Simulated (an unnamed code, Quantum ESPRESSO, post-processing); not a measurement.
# Thickness dependence of 1T-MgBr2, part 5 of 7

What does each added layer of 1T-MgBr2 bring in screening, and what does it do to the gap?

Quantum ESPRESSO 7.5; plane-wave DFT, LDA, GBRV ultrasoft pseudopotentials; geometry by the unnamed code with PAW datasets.

So far. Step 7 (Bands along a path, 1 layer: no field): Along this path the valence top lies at Γ and the conduction bottom at Γ. Step 13 (Potential by pp.x, 2 layers): The slope in the vacuum is 0.100 eV/Å for an applied 0.10 V/Å, as it should be.

## 14. Band structure, 2 layers: no field

n2.f0.bands.in

```
&control
  prefix = 'n2.f0.bands'
  outdir = './out'
  pseudo_dir = './pseudo'
  calculation = 'bands'
  tefield = .true.
  dipfield = .true.
/
&system
  ibrav = 0
  nat = 6
  ntyp = 2
  ecutwfc = 40
  ecutrho = 200
  occupations = 'smearing'
  smearing = 'fd'
  degauss = 0.004
  edir = 3
  emaxpos = 0.97
  eopreg = 0.04
  eamp = 0.0
  nbnd = 28
/
&electrons
  conv_thr = 1e-07
  mixing_beta = 0.4
  electron_maxstep = 120
  mixing_mode = 'local-TF'
/
ATOMIC_SPECIES
  Br  79.9040  br_lda_v1.4.uspp.F.UPF
  Mg  24.3050  mg_lda_v1.4.uspp.F.UPF
CELL_PARAMETERS angstrom
  3.82200404649682 0.00000000000000 0.00000000000000
  -1.91100202324841 3.30995259763317 0.00000000000000
  0.00000000000000 0.00000000000000 25.25242472600000
ATOMIC_POSITIONS crystal
  Br  0.666666666667 0.333333333333 0.315264805390
  Mg  -0.000000000000 -0.000000000000 0.375316150438
  Br  0.333333333333 0.666666666667 0.435183316010
  Br  0.666666666667 0.333333333333 0.564816682661
  Mg  0.000000000000 0.000000000000 0.624683849666
  Br  0.333333333333 0.666666666667 0.684735195836
K_POINTS crystal_b
4
  0.0000000000 0.0000000000 0.0000000000 12
  0.5000000000 0.0000000000 0.0000000000 12
  0.3333333333 0.3333333333 0.0000000000 12
  0.0000000000 0.0000000000 0.0000000000 1
```

The run is started by

```bash
> cp -r out/n2.f0.save out/n2.f0.bands.save
> cp out/n2.f0.xml out/n2.f0.bands.xml
> OMP_NUM_THREADS=1 mpirun -n 4 pw.x -nk 4 -in n2.f0.bands.in > n2.f0.bands.out
```

Log:

```text
[banner, memory and clock lines left out]
Program PWSCF v.7.5 starts

          URL

     Presently no symmetry can be used with electric field

     Atomic positions and unit cell read from directory:
     ./out/n2.f0.bands.save/

     G-vector sticks info

     bravais-lattice index     =            0
     lattice parameter (alat)  =       7.2225  a.u.
     unit-cell volume          =    2155.8205 (a.u.)^3
     number of atoms/cell      =            6
     number of atomic types    =            2
     number of electrons       =        48.00
     number of Kohn-Sham states=           28
     kinetic-energy cutoff     =      40.0000  Ry
     charge density cutoff     =     200.0000  Ry
     Exchange-correlation=  SLA  PZ   NOGX NOGC
                           (   1   1   0   0   0   0   0)

     celldm(1)=   7.222541  celldm(2)=   0.000000  celldm(3)=   0.000000
     celldm(4)=   0.000000  celldm(5)=   0.000000  celldm(6)=   0.000000

     crystal axes: (cart. coord. in units of alat)
               a(1) = (   1.000000   0.000000   0.000000 )
               a(2) = (  -0.500000   0.866025   0.000000 )
               a(3) = (   0.000000   0.000000   6.607116 )

     reciprocal axes: (cart. coord. in units 2 pi/alat)
               b(1) = (  1.000000  0.577350 -0.000000 )
               b(2) = (  0.000000  1.154701  0.000000 )
               b(3) = (  0.000000 -0.000000  0.151352 )

     PseudoPot. # 1 for Br read from file:
     ./pseudo/br_lda_v1.4.uspp.F.UPF
     Pseudo is Ultrasoft + core correction, Zval =  7.0
     Generated by new atomic code, or converted to UPF format
     Using radial grid of  879 points,  6 beta functions with:
                l(1) =   0
                l(2) =   0
                l(3) =   1
                l(4) =   1
                l(5) =   2
                l(6) =   2
     Q(r) pseudized with  8 coefficients,  rinner =    1.100   1.100   1.100
                                                       1.100   1.100

     PseudoPot. # 2 for Mg read from file:
     ./pseudo/mg_lda_v1.4.uspp.F.UPF
     Pseudo is Ultrasoft, Zval = 10.0
     Generated by new atomic code, or converted to UPF format
     Using radial grid of  821 points,  7 beta functions with:
                l(1) =   0
                l(2) =   0
                l(3) =   0
                l(4) =   1
                l(5) =   1
                l(6) =   2
                l(7) =   2
     Q(r) pseudized with  8 coefficients,  rinner =    1.200   1.200   1.200
                                                       1.200   1.200

     atomic species   valence    mass     pseudopotential
     Br                7.00    79.90400     Br( 1.00)
     Mg               10.00    24.30500     Mg( 1.00)

     No symmetry found

   Cartesian axes

     site n.     atom                  positions (alat units)
         1        Br     tau(   1) = (   0.5000000   0.2886751   2.0829912  )
         2        Mg     tau(   2) = (   0.0000000   0.0000000   2.4797574  )
         3        Br     tau(   3) = (  -0.0000000   0.5773503   2.8753067  )
         4        Br     tau(   4) = (   0.5000000   0.2886751   3.7318094  )
         5        Mg     tau(   5) = (   0.0000000   0.0000000   4.1273588  )
         6        Br     tau(   6) = (  -0.0000000   0.5773503   4.5241250  )

     number of k points=    37  Fermi-Dirac smearing, width (Ry)=  0.0040
                       cart. coord. in units 2pi/alat
        k(    1) = (   0.0000000   0.0000000   0.0000000), wk =   0.0540541
        k(    2) = (   0.0416667   0.0240563   0.0000000), wk =   0.0540541
        k(    3) = (   0.0833333   0.0481125   0.0000000), wk =   0.0540541
        k(    4) = (   0.1250000   0.0721688   0.0000000), wk =   0.0540541
        k(    5) = (   0.1666667   0.0962250   0.0000000), wk =   0.0540541
        k(    6) = (   0.2083333   0.1202813   0.0000000), wk =   0.0540541
        k(    7) = (   0.2500000   0.1443376   0.0000000), wk =   0.0540541
        k(    8) = (   0.2916667   0.1683938   0.0000000), wk =   0.0540541
        k(    9) = (   0.3333333   0.1924501   0.0000000), wk =   0.0540541
        k(   10) = (   0.3750000   0.2165064   0.0000000), wk =   0.0540541
        k(   11) = (   0.4166667   0.2405626   0.0000000), wk =   0.0540541
        k(   12) = (   0.4583333   0.2646189   0.0000000), wk =   0.0540541
        k(   13) = (   0.5000000   0.2886751   0.0000000), wk =   0.0540541
        k(   14) = (   0.4861111   0.3127314   0.0000000), wk =   0.0540541
        k(   15) = (   0.4722222   0.3367877   0.0000000), wk =   0.0540541
        k(   16) = (   0.4583333   0.3608439   0.0000000), wk =   0.0540541
        k(   17) = (   0.4444444   0.3849002   0.0000000), wk =   0.0540541
        k(   18) = (   0.4305556   0.4089564   0.0000000), wk =   0.0540541
        k(   19) = (   0.4166667   0.4330127   0.0000000), wk =   0.0540541
        k(   20) = (   0.4027778   0.4570690   0.0000000), wk =   0.0540541
        k(   21) = (   0.3888889   0.4811252   0.0000000), wk =   0.0540541
        k(   22) = (   0.3750000   0.5051815   0.0000000), wk =   0.0540541
        k(   23) = (   0.3611111   0.5292377   0.0000000), wk =   0.0540541
        k(   24) = (   0.3472222   0.5532940   0.0000000), wk =   0.0540541
        k(   25) = (   0.3333333   0.5773503   0.0000000), wk =   0.0540541
        k(   26) = (   0.3055556   0.5292377   0.0000000), wk =   0.0540541
        k(   27) = (   0.2777778   0.4811252   0.0000000), wk =   0.0540541
        k(   28) = (   0.2500000   0.4330127   0.0000000), wk =   0.0540541
        k(   29) = (   0.2222222   0.3849002   0.0000000), wk =   0.0540541
        k(   30) = (   0.1944444   0.3367877   0.0000000), wk =   0.0540541
        k(   31) = (   0.1666667   0.2886751   0.0000000), wk =   0.0540541
        k(   32) = (   0.1388889   0.2405626   0.0000000), wk =   0.0540541
        k(   33) = (   0.1111111   0.1924501   0.0000000), wk =   0.0540541
        k(   34) = (   0.0833333   0.1443376   0.0000000), wk =   0.0540541
        k(   35) = (   0.0555556   0.0962250   0.0000000), wk =   0.0540541
        k(   36) = (   0.0277778   0.0481125   0.0000000), wk =   0.0540541
        k(   37) = (   0.0000000   0.0000000   0.0000000), wk =   0.0540541

     Dense  grid:   102983 G-vectors     FFT dimensions: (  36,  36, 216)

     Smooth grid:    73855 G-vectors     FFT dimensions: (  30,  30, 200)

     The potential is recalculated from file :
     ./out/n2.f0.bands.save/charge-density

     negative rho (up, down):  6.550E-05 0.000E+00

     Adding external electric field

     Computed dipole along edir(3) :
        Dipole                0.0000 Ry au,          0.0001 Debye
[...]
-15.7628 -15.7333 -15.6188 -15.5991  -6.1130  -6.0758  -5.5978  -5.4099
    -4.1024  -3.8181  -3.7627  -3.7338  -3.3001  -3.2609  -3.1527  -3.0512
     2.5447   2.6282   3.7465   3.8989

          k = 0.4861 0.3127 0.0000 (  9220 PWs)   bands (ev):

   -76.1056 -76.1055 -43.5381 -43.5380 -43.5357 -43.5356 -43.5340 -43.5339
   -15.7615 -15.7321 -15.6183 -15.5987  -6.1078  -6.0712  -5.5933  -5.4054
    -4.1023  -3.8502  -3.7611  -3.7559  -3.3034  -3.2526  -3.1585  -3.0664
     2.5692   2.6515   3.7721   3.9287

          k = 0.4722 0.3368 0.0000 (  9214 PWs)   bands (ev):

   -76.1056 -76.1055 -43.5380 -43.5380 -43.5357 -43.5356 -43.5340 -43.5339
   -15.7575 -15.7286 -15.6169 -15.5979  -6.0923  -6.0573  -5.5796  -5.3919
    -4.1040  -3.9233  -3.8337  -3.7580  -3.3147  -3.2366  -3.1728  -3.1076
     2.6403   2.7180   3.8470   4.0162

          k = 0.4583 0.3608 0.0000 (  9188 PWs)   bands (ev):

   -76.1056 -76.1055 -43.5380 -43.5379 -43.5358 -43.5357 -43.5340 -43.5339
   -15.7509 -15.7229 -15.6148 -15.5966  -6.0666  -6.0344  -5.5571  -5.3697
    -4.1181  -4.0239  -3.9278  -3.7815  -3.3343  -3.2435  -3.1887  -3.1497
     2.7508   2.8178   3.9664   4.1558

          k = 0.4444 0.3849 0.0000 (  9196 PWs)   bands (ev):

   -76.1056 -76.1055 -43.5380 -43.5379 -43.5359 -43.5358 -43.5340 -43.5339
   -15.7420 -15.7152 -15.6120 -15.5951  -6.0309  -6.0030  -5.5261  -5.3389
    -4.1796  -4.1455  -3.9987  -3.8314  -3.3564  -3.3120  -3.2023  -3.1520
     2.8899   2.9356   4.1220   4.3386

          k = 0.4306 0.4090 0.0000 (  9218 PWs)   bands (ev):

   -76.1056 -76.1055 -43.5379 -43.5378 -43.5360 -43.5359 -43.5340 -43.5339
   -15.7310 -15.7057 -15.6090 -15.5937  -5.9857  -5.9637  -5.4872  -5.3003
    -4.3048  -4.2811  -4.0255  -3.9092  -3.4076  -3.3724  -3.2145  -3.1406
     3.0450   3.0534   4.3018   4.5517

          k = 0.4167 0.4330 0.0000 (  9226 PWs)   bands (ev):

   -76.1056 -76.1055 -43.5378 -43.5377 -43.5362 -43.5361 -43.5340 -43.5339
   -15.7182 -15.6948 -15.6061 -15.5927  -5.9316  -5.9176  -5.4412  -5.2546
    -4.4574  -4.4236  -4.0446  -4.0101  -3.5005  -3.3790  -3.2267  -3.1315
     3.1551   3.2037   4.4865   4.7753

          k = 0.4028 0.4571 0.0000 (  9226 PWs)   bands (ev):

   -76.1056 -76.1055 -43.5377 -43.5376 -43.5363 -43.5362 -43.5340 -43.5339
   -15.7041 -15.6828 -15.6038 -15.5926  -5.8693  -5.8663  -5.3896  -5.2032
    -4.6170  -4.5656  -4.1251  -4.0807  -3.5704  -3.3793  -3.2388  -3.1273
     3.2308   3.3547   4.6528   4.9712

          k = 0.3889 0.4811 0.0000 (  9226 PWs)   bands (ev):

   -76.1056 -76.1055 -43.5376 -43.5375 -43.5365 -43.5364 -43.5340 -43.5339
   -15.6890 -15.6704 -15.6023 -15.5937  -5.8122  -5.8003  -5.3347  -5.1479
    -4.7737  -4.6996  -4.2440  -4.1429  -3.6044  -3.3799  -3.2476  -3.1288
     3.2786   3.4893   4.7856   5.0633

          k = 0.3750 0.5052 0.0000 (  9228 PWs)   bands (ev):

   -76.1056 -76.1055 -43.5375 -43.5374 -43.5366 -43.5366 -43.5340 -43.5339
   -15.6736 -15.6580 -15.6023 -15.5965  -5.7593  -5.7271  -5.2801  -5.0925
    -4.9200  -4.8177  -4.3565  -4.2229  -3.6043  -3.3895  -3.2478  -3.1362
     3.3027   3.6002   4.8829   5.0416

          k = 0.3611 0.5292 0.0000 (  9211 PWs)   bands (ev):

   -76.1056 -76.1055 -43.5374 -43.5373 -43.5368 -43.5367 -43.5340 -43.5339
   -15.6584 -15.6464 -15.6040 -15.6012  -5.7135  -5.6549  -5.2316  -5.0556
    -5.0342  -4.9107  -4.4515  -4.3023  -3.5804  -3.4130  -3.2366  -3.1494
     3.3107   3.6812   4.9457   4.9931

          k = 0.3472 0.5533 0.0000 (  9197 PWs)   bands (ev):

   -76.1056 -76.1055 -43.5373 -43.5372 -43.5370 -43.5369 -43.5340 -43.5339
   -15.6448 -15.6374 -15.6073 -15.6069  -5.6824  -5.5954  -5.1970  -5.1442
    -5.0040  -4.9697  -4.5165  -4.3611  -3.5420  -3.4494  -3.2166  -3.1683
     3.3104   3.7283   4.9645   4.9740

          k = 0.3333 0.5774 0.0000 (  9207 PWs)   bands (ev):

   -76.1056 -76.1055 -43.5371 -43.5371 -43.5370 -43.5370 -43.5340 -43.5339
   -15.6357 -15.6357 -15.6101 -15.6099  -5.6719  -5.5708  -5.1826  -5.1826
    -4.9902  -4.9902  -4.5397  -4.3830  -3.4951  -3.4951  -3.1921  -3.1920
     3.3090   3.7426   4.9688   4.9688

          k = 0.3056 0.5292 0.0000 (  9205 PWs)   bands (ev):

   -76.1056 -76.1055 -43.5373 -43.5373 -43.5368 -43.5367 -43.5340 -43.5339
   -15.6634 -15.6503 -15.6022 -15.5984  -5.6978  -5.6373  -5.2141  -5.0949
    -5.0086  -4.9234  -4.4593  -4.3039  -3.6033  -3.3968  -3.2445  -3.1396
     3.3230   3.7061   4.8825   5.0507

          k = 0.2778 0.4811 0.0000 (  9201 PWs)   bands (ev):

   -76.1056 -76.1055 -43.5375 -43.5374 -43.5366 -43.5365 -43.5340 -43.5339
   -15.7134 -15.6911 -15.5986 -15.5857  -5.7225  -5.7134  -5.2633  -5.1007
    -4.8473  -4.7751  -4.2789  -4.1243  -3.7109  -3.3790  -3.2224  -3.0933
     3.3760   3.6468   4.7547   5.1147

          k = 0.2500 0.4330 0.0000 (  9211 PWs)   bands (ev):

   -76.1056 -76.1055 -43.5375 -43.5374 -43.5363 -43.5362 -43.5340 -43.5340
   -15.7803 -15.7491 -15.6064 -15.5834  -5.7301  -5.7015  -5.2643  -5.1010
    -4.6269  -4.6234  -4.0658  -3.9058  -3.7717  -3.4413  -3.1198  -3.0605
     3.4680   3.6066   4.6419   5.0458

          k = 0.2222 0.3849 0.0000 (  9209 PWs)   bands (ev):

   -76.1056 -76.1055 -43.5373 -43.5372 -43.5360 -43.5359 -43.5341 -43.5340
   -15.8609 -15.8211 -15.6265 -15.5932  -5.6844  -5.6347  -5.1937  -5.0292
    -4.5332  -4.4122  -3.8715  -3.7099  -3.6813  -3.4803  -3.0441  -3.0173
     3.5792   3.5928   4.5731   4.9075

          k = 0.1944 0.3368 0.0000 (  9193 PWs)   bands (ev):

   -76.1056 -76.1055 -43.5371 -43.5370 -43.5357 -43.5357 -43.5342 -43.5341
   -15.9508 -15.9033 -15.6576 -15.6143  -5.5944  -5.5568  -5.0444  -4.8781
    -4.4743  -4.2355  -3.7080  -3.5251  -3.5182  -3.4041  -3.0425  -2.9296
     3.5923   3.6657   4.5533   4.7646

          k = 0.1667 0.2887 0.0000 (  9197 PWs)   bands (ev):

   -76.1057 -76.1056 -43.5367 -43.5366 -43.5355 -43.5354 -43.5342 -43.5342
   -16.0445 -15.9902 -15.6967 -15.6442  -5.5221  -5.4930  -4.8177  -4.6516
    -4.3586  -4.0831  -3.5387  -3.4191  -3.3239  -3.2111  -3.0470  -2.8609
     3.5703   3.6274   4.5419   4.6489

          k = 0.1389 0.2406 0.0000 (  9191 PWs)   bands (ev):

   -76.1057 -76.1056 -43.5363 -43.5362 -43.5353 -43.5352 -43.5343 -43.5342
   -16.1361 -16.0762 -15.7399 -15.6792  -5.5535  -5.4173  -4.5286  -4.3618
    -4.1336  -3.9053  -3.3819  -3.2952  -3.1668  -3.0280  -3.0253  -2.8115
     3.3702   3.4698   4.5299   4.5893

          k = 0.1111 0.1925 0.0000 (  9233 PWs)   bands (ev):

   -76.1057 -76.1056 -43.5359 -43.5358 -43.5352 -43.5351 -43.5344 -43.5343
   -16.2199 -16.1553 -15.7828 -15.7153  -5.6254  -5.3860  -4.2074  -4.0287
    -3.8195  -3.6669  -3.2655  -3.1696  -3.0959  -2.9240  -2.8763  -2.7788
     2.9766   3.2574   4.3274   4.4247

          k = 0.0833 0.1443 0.0000 (  9249 PWs)   bands (ev):

   -76.1057 -76.1056 -43.5355 -43.5354 -43.5350 -43.5349 -43.5345 -43.5344
   -16.2906 -16.2226 -15.8213 -15.7483  -5.7053  -5.3900  -3.8992  -3.6817
    -3.4707  -3.3850  -3.1982  -3.0609  -3.0202  -2.8135  -2.7696  -2.7513
     2.5460   2.9651   3.9396   4.0070

          k = 0.0556 0.0962 0.0000 (  9247 PWs)   bands (ev):

   -76.1057 -76.1056 -43.5352 -43.5351 -43.5350 -43.5349 -43.5345 -43.5344
   -16.3442 -16.2737 -15.8516 -15.7747  -5.7728  -5.4091  -3.6688  -3.3603
    -3.1774  -3.1243  -3.1226  -2.9686  -2.9004  -2.7472  -2.7353  -2.6857
     2.1455   2.6610   3.5524   3.6046

          k = 0.0278 0.0481 0.0000 (  9255 PWs)   bands (ev):

   -76.1057 -76.1056 -43.5350 -43.5349 -43.5349 -43.5348 -43.5346 -43.5345
   -16.3775 -16.3056 -15.8709 -15.7917  -5.8168  -5.4268  -3.5581  -3.1139
    -3.0387  -3.0204  -2.9912  -2.8766  -2.7289  -2.7182  -2.6951  -2.6519
     1.8497   2.4264   3.2698   3.3159

          k = 0.0000 0.0000 0.0000 (  9307 PWs)   bands (ev):

   -76.1057 -76.1056 -43.5349 -43.5349 -43.5348 -43.5348 -43.5346 -43.5345
   -16.3888 -16.3165 -15.8776 -15.7976  -5.8320  -5.4337  -3.5308  -3.0097
    -3.0097  -2.9637  -2.9637  -2.8537  -2.6853  -2.6853  -2.6448  -2.6448
     1.7383   2.3372   3.1658   3.2103

     XML data file, pseudopotentials, collected wavefunctions

[key lines of the parts left out:]
Dipole field          0.0000 Ry au,
```

This step gave:

```
dipole along the normal              : 2.08e-5 e·Å
valence top, on the run's zero       : -2.645 eV
conduction bottom, on the run's zero : 1.738 eV
gap by band count                    : 4.383 eV
```

Band numbers count within the set of bands kept for display. The electronic bands at the labelled points (eV, zero at the highest filled level of the SCF mesh; v1 is the highest filled band, c1 the lowest empty one):

```tsv
point	v4	v3	v2	v1	c1	c2	c3	c4
Γ	-0.04	-0.04	0.00	0.00	4.38	4.98	5.81	5.86
M	-0.66	-0.62	-0.51	-0.41	5.19	5.27	6.39	6.54
K	-0.85	-0.85	-0.55	-0.55	5.95	6.39	7.61	7.61
Γ	-0.04	-0.04	0.00	0.00	4.38	4.98	5.81	5.86
```

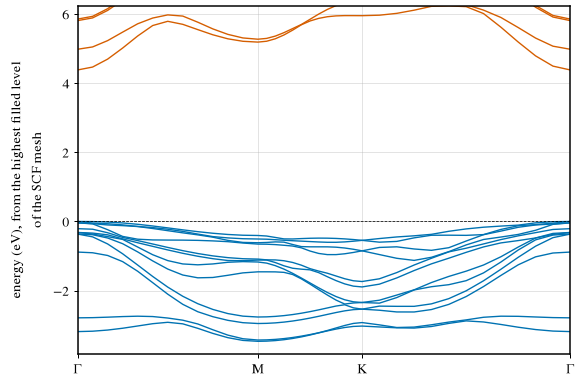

Electronic bands along the path; lines of filled and empty bands in two colours.

Along this path the valence top lies at Γ and the conduction bottom at Γ.

## 15. Polarisability from the dipole between 0 and 0.1 V/A, 2 layers

Numbers from this step:

| Item | Value |
| --- | --- |
| polarisability a cell | 8.841 Å³ |
| sheet polarisability 4πα/A | 8.782 Å |

Change of the potential energy, second field less first against z:

```tsv
z (Å)	change of the potential energy, second field less first (eV)
0	-0.411
1	-0.723
2	-0.623
3	-0.523
4	-0.423
5	-0.323
6	-0.226
7	-0.152
8	-0.128
9	-0.113
10	-0.0795
11	-0.0653
12	-0.0386
13	0.0245
14	0.0614
15	0.0739
16	0.105
17	0.125
18	0.142
19	0.205
20	0.299
21	0.399
22	0.499
23	0.599
24	0.699
25	-0.0248
```

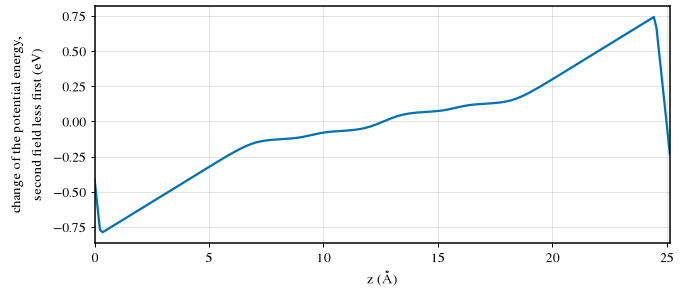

Change of the potential energy, second field less first against z.

(Part 5 of 7 ends here.)

[Logs are printed without paths, hosts, clocks, repeated set-up lines and the standing remarks that a program may print on its own settings, such as how far it seeks lower states.]

[Hosts, paths, dates, database ids (printed as entryN), source tags and the programs' standing remarks are cut or masked in the printed files.]

[Maps of the electrostatic potential energy from the unnamed code leave out the sawtooth potential of an applied field or a dipole correction, so their vacuum need not be flat; planar profiles and work functions include it.]
